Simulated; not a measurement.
# Na at a quarter monolayer on different metals

How does the change of the work function by Na depend on the metal face under it?

**Method.** Plane waves with PAW datasets (the program's set soft_2), PBE; unreconstructed slabs of 4 layers at the tabulated experimental lattice constant with the lower two held, one adsorbate in a 2×2 cell relaxed from the site named, 6×6 k-points (12×12 for the clean 1×1 cell), 18 Å of vacuum, dipole correction. The dipole per adsorbate is the change of the cell's dipole; electronegativities are Pauling's.

The runs side by side:

```tsv
system	starting site	electronegativity, adsorbate less metal	clean (eV)	covered (eV)	change (eV)	dipole per adsorbate (D)
Na/Pt(111)	fcc	−1.35	5.70	1.67	−4.04	+2.84
Na/Ir(111)	fcc	−1.27	5.49	1.51	−3.98	+2.71
Na/Au(111)	fcc	−1.61	5.16	1.70	−3.46	+2.70
Na/Rh(111)	fcc	−1.35	5.17	1.72	−3.44	+2.29
Na/Pd(111)	fcc	−1.27	5.27	1.86	−3.41	+2.37
Na/Pt(100)	hollow	−1.35	5.66	2.28	−3.38	+2.77
Na/Ru(0001)	fcc	−1.27	5.05	1.76	−3.28	+2.21
Na/W(110)	hollow	−1.43	4.84	1.82	−3.02	+2.26
Na/Cu(111)	fcc	−0.97	4.79	1.96	−2.82	+1.70
Na/Ta(110)	hollow	−0.57	4.77	1.99	−2.77	+2.25
Na/Mo(110)	hollow	−1.23	4.60	1.95	−2.64	+1.93
Na/Al(100)	hollow	−0.68	4.29	1.67	−2.63	+2.27
Na/Cu(100)	hollow	−0.97	4.57	1.98	−2.59	+1.76
Na/Ag(111)	fcc	−1.00	4.47	1.94	−2.53	+1.92
Na/Nb(110)	hollow	−0.67	4.49	2.00	−2.49	+2.03
Na/Ti(0001)	fcc	−0.61	4.37	2.14	−2.23	+1.77
Na/Hf(0001)	fcc	−0.37	4.33	2.25	−2.08	+1.96
Na/Ag(100)	hollow	−1.00	4.24	2.16	−2.08	+1.87
```

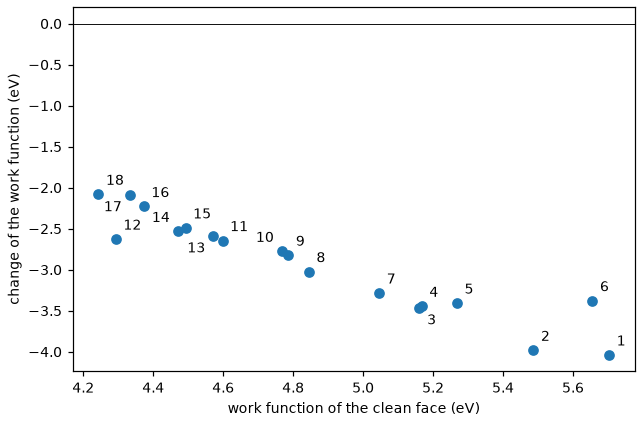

Change of the work function at 0.25 ML.

**Reading.** The change runs from −4.04 eV (Na/Pt(111)) to −2.08 eV (Na/Ag(100)); falls of over 0.15 eV: 18, rises: 0, in between: 0. The covered faces span 1.51 to 2.28 eV and the clean ones 4.24 to 5.70 eV; covered follows clean with a slope of −0.19, where 0 would mean that the adsorbate alone sets the work function and 1 a step that doesn't depend on the clean value; the points scatter about that line by 0.19 eV. A positive dipole has its positive end outwards. Worked for Na/Pt(111): +2.84 D is +0.591 e·Å, one in 26.6 Å², and the Helmholtz step −180.95 V·Å × p/A is −4.02 eV against a change of −4.04 eV; what is left is a shift on the thin slab's other side.

Caveats: A quarter monolayer means unlike densities on unlike faces. One starting site was run; real layers may sit elsewhere, sink into the surface or rebuild it. Changes under about 0.15 eV are within the error of slabs this thin. The runs are without spin. The table is a selection: not every member that was run is listed.

Measured cost of this study's runs, whether or not they are used above (PBE, cutoff 420 eV), on shared hosts:

| run | formula | atoms | k-mesh | hardware | runs | wall time |
| --- | --- | --- | --- | --- | --- | --- |
| relaxation of atoms | various | 4 to 37 | 4×4×1 to 12×12×1 | 4 threads of Arm Neoverse V1 | 12 | 9.5 s to 32 min each |
| relaxation of atoms and DOS | various | 17 to 18 | 6×6×1 | 4 threads of Arm Neoverse V1 | 10 | 2.3 to 32 min each |
| relaxation of atoms | Rh; Cu | 4 | 12×12×1 | 4 threads of Intel Xeon at 2.70GHz | 2 | 5.7 to 15 s each |
| relaxation of atoms and DOS | NaRh16; NaCu16 | 17 | 6×6×1 | 4 threads of Intel Xeon at 2.70GHz | 2 | 2.3 to 3.1 min each |
| relaxation of atoms | Ru; Ta; Ag | 4 | 12×12×1 | 4 threads of AMD EPYC 9R45 (Zen 5) | 3 | 3.1 to 6.4 s each |
| relaxation of atoms and DOS | NaRu16; NaTa16; NaAg16 | 17 | 6×6×1 | 4 threads of AMD EPYC 9R45 (Zen 5) | 3 | 33 s to 2.2 min each |
| relaxation of atoms | W; Mo; Ag | 4 | 12×12×1 | 4 threads of Arm Neoverse V2 | 3 | 17 to 25 s each |
| relaxation of atoms and DOS | NaW16; NaMo16; NaAg16 | 17 | 6×6×1 | 4 threads of Arm Neoverse V2 | 3 | 2.7 to 5.3 min each |
| relaxation of atoms | Al; NaAl36 | 4 to 37 | 4×4×1 to 12×12×1 | 2 threads of Arm Neoverse N1 | 2 | 11 s to 6.1 min each |
| relaxation of atoms and DOS | NaAl16; NaAl8 | 17 to 18 | 6×6×1 | 2 threads of Arm Neoverse N1 | 2 | 2.2 to 2.3 min each |
| relaxation of atoms | Ti | 4 | 12×12×1 | 2 threads of Arm Neoverse V1 | 1 | 19 s |
| relaxation of atoms and DOS | NaTi16 | 17 | 6×6×1 | 2 threads of Arm Neoverse V1 | 1 | 3.3 min |

[Logs are printed without paths, hosts, clocks, repeated set-up lines and the standing remarks that a program may print on its own settings, such as how far it seeks lower states.]
